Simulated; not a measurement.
# Work function of Br/Mg(0001)

A slab of Br/Mg(0001) between vacuum on both sides (PBE, 6 × 6 k-points in the plane). The curve is the electrostatic potential energy of an electron, averaged over planes parallel to the surface; zero is the Fermi level.

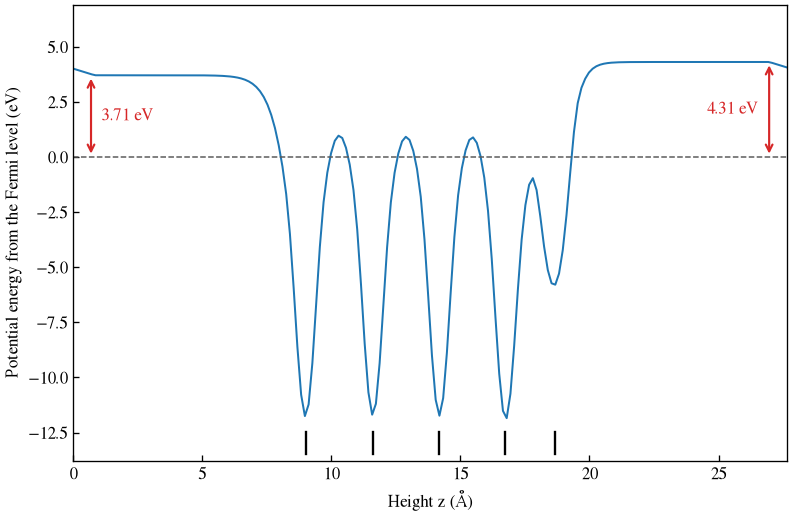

Away from the slab the potential is flat, and its height above the Fermi level is the work function: 4.31 eV on the upper face and 3.71 eV on the lower one. The difference of 0.60 eV is the step that the slab's dipole makes between its two sides. The kink at the cell's edge is the counter-step of the dipole correction. The ticks at the foot mark the five atomic layers, the adsorbate among them, 9.7 Å from the first to the last. There is one Br atom to 17.8 Å² of surface. Br sits on the upper face alone, in fcc hollows; whether it would rather sit elsewhere isn't told here. The lower face is bare. Near the atoms the curve depends on how their cores are smoothed; only its flat parts count here. With so few layers the work function can still change by about a tenth of an eV as the slab grows.

Unless a measurement is named, the values are calculated.

Measured cost: 2.3 min on 4 threads of Arm Neoverse V1, shared host (relaxation of atoms and DOS, PBE, Mg8Br, 18 atoms, k-mesh 6×6×1, cutoff 420 eV).
